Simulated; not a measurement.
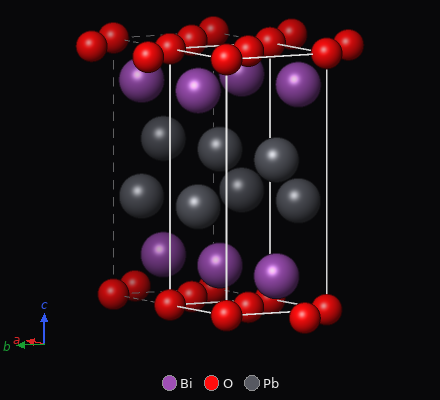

BiPbO (P4/nmm, No. 129): coordinates from a relaxation with DFT, PAW plane waves, r2scan, spin-orbit; the starting structure was generated, so it need not be a known form of this composition.

Space group P4/nmm:1 (No. 129). a = 3.952 Å, b = 3.952 Å, c = 8.863 Å, α = 90.00°, β = 90.00°, γ = 90.00°
```
atom  site  symmetry       x       y       z
  Bi    2c       4mm  0.0000  0.5000  0.1429
   O    2a      -4m2  0.0000  0.0000  0.0000
  Pb    2c       4mm  0.0000  0.5000  0.5960
```

> What will a dark-field STEM-like image along [210] show? The image is simulated as a sum over atoms of Z^1.8, blurred by a 0.59 Å probe (no channelling). The display is stretched by a gamma of 0.65; percentages refer to the linear signal.

The columns repeat on a rectangular net of 1.77 × 8.86 Å (plane group p2mg). The brightest columns (by a small margin) hold 1 Bi per repeat; in falling brightness follow 1 Pb (about 100 %). Brightness is counted from the darkest point of the image. The O columns make no clear peak of their own: they are too faint or too near a brighter column. The shortest distance between visible columns is 1.77 Å in projection. Along the beam the structure repeats every 8.84 Å (by the cell; the image doesn't show it).

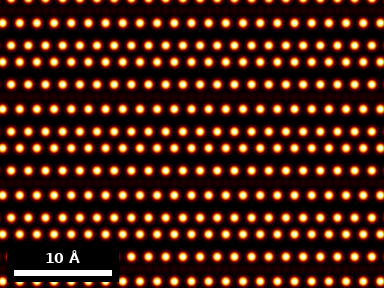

The simulated image.

Cost: the run behind this (6 atoms in its input) took 26 min of wall time on 2 threads (processor not recorded). The command was `dft run input.yaml --threads 2 --pin off --max-ram 2560MiB --backend cpu --events-out ev --progress --plain --runs-dir out`. The program was a development build.
